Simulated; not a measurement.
A series of calculations on CH6FGe

**1. Relaxation**

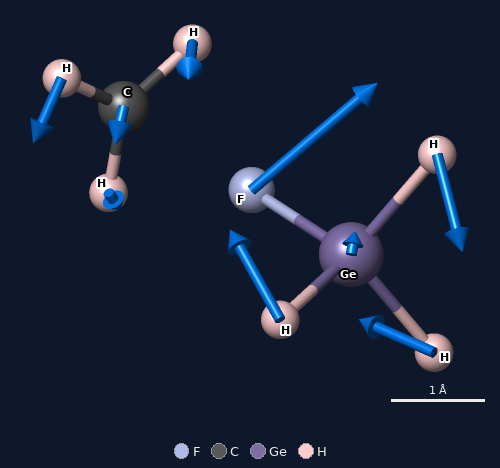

This is a relaxation of CH6FGe (multiplicity 2) (started from a transition state, displaced along its imaginary mode). The starting structure is drawn; blue arrows show the displacements, at their true length. The two geometries are superimposed by the best rigid fit.

The picture is a ball-and-stick view, seen from a free direction.

The calculation used UKS PBE0-D4/def2-TZVP.

Input
```yaml
crystal:
  periodic: [false, false, false]
  atoms:
    - {symbol: F, position_ang: [0.015080, -0.018885, 0.039760]}
    - {symbol: C, position_ang: [-0.730855, 0.898222, -1.782303]}
    - {symbol: Ge, position_ang: [0.596781, -0.733961, 1.453393]}
    - {symbol: H, position_ang: [-0.440295, 1.882558, -1.464102]}
    - {symbol: H, position_ang: [-0.070345, 0.320490, -2.399285]}
    - {symbol: H, position_ang: [-1.732540, 0.554937, -1.603116]}
    - {symbol: H, position_ang: [2.136784, -0.960161, 1.369050]}
    - {symbol: H, position_ang: [0.308276, 0.172179, 2.688323]}
    - {symbol: H, position_ang: [-0.082886, -2.115380, 1.698181]}
basis:
  gaussian: {orbitals: def2-TZVP}
magnetization: {spin_polarized: true, initial_magnetization: 1}
hamiltonian: {xc: pbe0, dispersion: d4}
relax: {f_tol: 0.005, max_steps: 200}
```

Launched with:
```bash
dft run in.yaml --threads 8 --pin off --events-out ev --progress --plain --max-ram 19148MiB
```

> Which element moves most?

Fluorine: up to 1.84 Å, against 1.23 Å for hydrogen.

> Describe the change and its energy.

After 73 accepted moves (91 points after the start) the energy has fallen by 60.1 kJ/mol. Largest force component: 2.4 eV/Å at the start, 0.0048 eV/Å at the end. The line search rejected the trial steps at points 4, 7, 12, 15, 18, 27, 34, 35 and more of the run, counted from 0. The forces were under the threshold at step 13 (counted from 0), but the run went on from there. The atom that moves furthest after the best rigid fit is F1 (1.84 Å). By element the largest moves are F 1.84 Å, H 1.23 Å, C 0.44 Å, Ge 0.27 Å. Among the contacts that change: F1–Ge3 1.688 → 1.745 Å, Ge3–H7 1.559 → 1.535 Å, C2–H4 1.075 → 1.081 Å. Bond angles that change, for instance: F1–Ge3–H7 110.9° → 105.4°, H8–Ge3–H9 108.1° → 112.9°, H7–Ge3–H8 108.1° → 112.4°. Cost: 2 min on 8 threads of Arm Neoverse V1, with other jobs on the host.

**2. Relaxation**

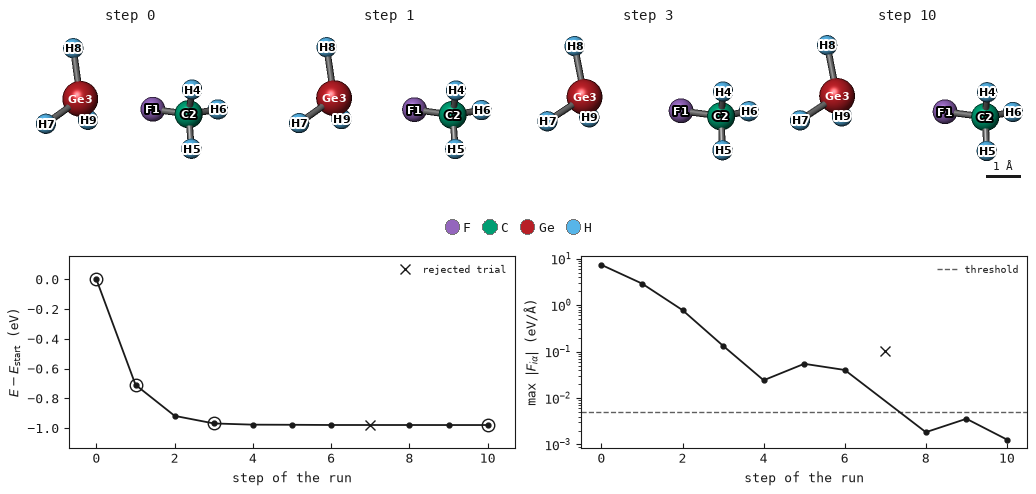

Frames of a relaxation of CH$_{6}$FGe (multiplicity 2) (started from a transition state, displaced along its imaginary mode), marked on the history of the run. The picture is a ball-and-stick view, seen at a tilt.

All numbers below come from an electronic-structure code, UKS PBE0-D4/def2-TZVP. Set-up: force threshold 0.005 eV/Å; at most 200 steps.

Question: Describe the path.

Answer: The largest moves after the best rigid fit, 0.79 Å, are those of H7, H8 and H9. Largest moves by element: H 0.79 Å, Ge 0.69 Å, C 0.67 Å, F 0.52 Å. Near-neighbour distances that change, for instance: F1–Ge3 2.488 → 3.701 Å, F1–C2 1.228 → 1.377 Å, C2–H4 1.117 → 1.092 Å, Ge3–H7 1.521 → 1.541 Å. Among the angles between lasting bonds that change: H7–Ge3–H8 113.8° → 110.7°, H4–C2–H5 107.7° → 109.9°, F1–C2–H4 111.2° → 109.1°. Over 9 accepted moves (10 points after the start) the energy falls by 0.978 eV. Largest force component: 7.4 eV/Å at the start, 0.0013 eV/Å at the end. The line search rejected the trial step at point 7 of the run, counted from 0. The run took 15 s on 8 threads of Arm Neoverse V1, with other jobs on the host. From step 0 to 1: H atoms move most (0.19 Å), energy −0.709 eV. From step 1 to 3: H atoms move most (0.38 Å), energy −0.259 eV. From step 3 to 10: Ge and H atoms move most (0.22 Å), energy −0.011 eV.

```json
{"step": "0", "E − E(0), eV": "0.0000", "largest force component, eV/Å": "7.3676", "note": ""}
{"step": "1", "E − E(0), eV": "-0.7085", "largest force component, eV/Å": "2.9204", "note": ""}
{"step": "2", "E − E(0), eV": "-0.9168", "largest force component, eV/Å": "0.7813", "note": ""}
{"step": "3", "E − E(0), eV": "-0.9676", "largest force component, eV/Å": "0.1333", "note": ""}
{"step": "4", "E − E(0), eV": "-0.9759", "largest force component, eV/Å": "0.0242", "note": ""}
{"step": "5", "E − E(0), eV": "-0.9767", "largest force component, eV/Å": "0.0546", "note": ""}
{"step": "6", "E − E(0), eV": "-0.9781", "largest force component, eV/Å": "0.0402", "note": ""}
{"step": "7", "E − E(0), eV": "-0.9780", "largest force component, eV/Å": "0.1010", "note": "rejected"}
{"step": "8", "E − E(0), eV": "-0.9782", "largest force component, eV/Å": "0.0018", "note": ""}
{"step": "9", "E − E(0), eV": "-0.9784", "largest force component, eV/Å": "0.0036", "note": ""}
{"step": "10", "E − E(0), eV": "-0.9784", "largest force component, eV/Å": "0.0013", "note": ""}
```

Limits of the set-up: the start holds two separate molecules, 2.5 Å apart at their closest, whose relative position is a soft coordinate.

**3. Reaction**

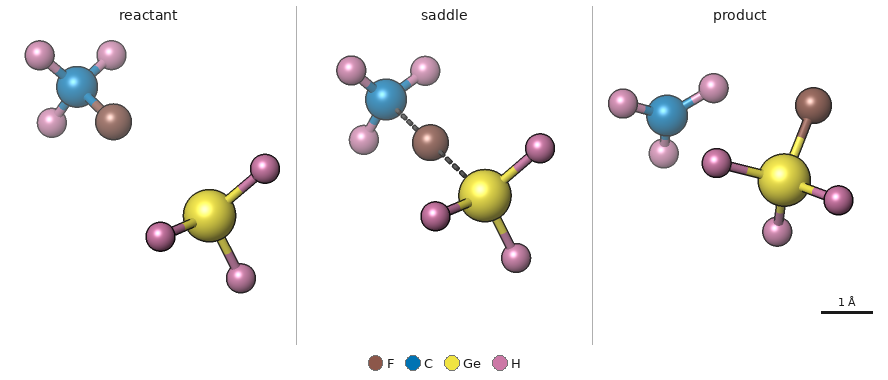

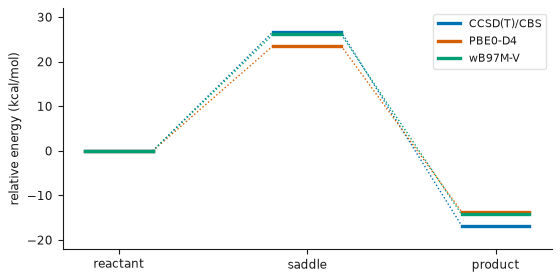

A reaction step of CH6FGe (multiplicity 2), with its energy diagram. The picture is a ball-and-stick view, seen from a free direction. Dashed sticks mark bonds that form or break.

Stationary points at PBE0-D4/def2-TZVP, single-point energies with CCSD(T)/CBS, PBE0-D4, wB97M-V (def2-TZVPP where no basis is named). The energies are electronic, without zero-point or thermal terms, and both ends are the relaxed geometries reached downhill from the saddle, with any fragments still in contact. CCSD(T)/CBS stands for a frozen-core estimate: MP2 correlation extrapolated from def2-TZVPP and def2-QZVPP, CCSD(T) minus MP2 from the smaller set.

Question: Describe the step and its energetics.

Answer: Counted by bonded pieces, the reactant holds CH₃F + GeH₃ and the product holds CH₃ + GeH₃F. From the reactant over the saddle to the product, a bond forms: F–Ge (3.70 → 2.09 → 1.75 Å). A bond breaks: C–F (1.38 → 1.70 → 3.39 Å). The saddle has one imaginary mode, 787i cm⁻¹. The end the reactant keeps a soft imaginary mode of 74i cm⁻¹, so it isn't quite a minimum. With CCSD(T)/CBS the barrier is 26.8 kcal/mol from the reactant and 43.6 kcal/mol from the product, and the product lies 16.8 kcal/mol below the reactant.

| level | barrier from the reactant (kcal/mol) | barrier from the product (kcal/mol) | the product less the reactant (kcal/mol) |
| --- | --- | --- | --- |
| CCSD(T)/CBS | 26.8 | 43.6 | −16.8 |
| PBE0-D4 | 23.6 | 37.2 | −13.6 |
| wB97M-V | 26.2 | 40.4 | −14.2 |

Against CCSD(T)/CBS, wB97M-V comes closest on the barrier from the reactant (−0.6 kcal/mol) and PBE0-D4 misses most (−3.2 kcal/mol).

Limits of the set-up: the start holds two separate molecules, 3.7 Å apart at their closest, whose relative position is a soft coordinate.
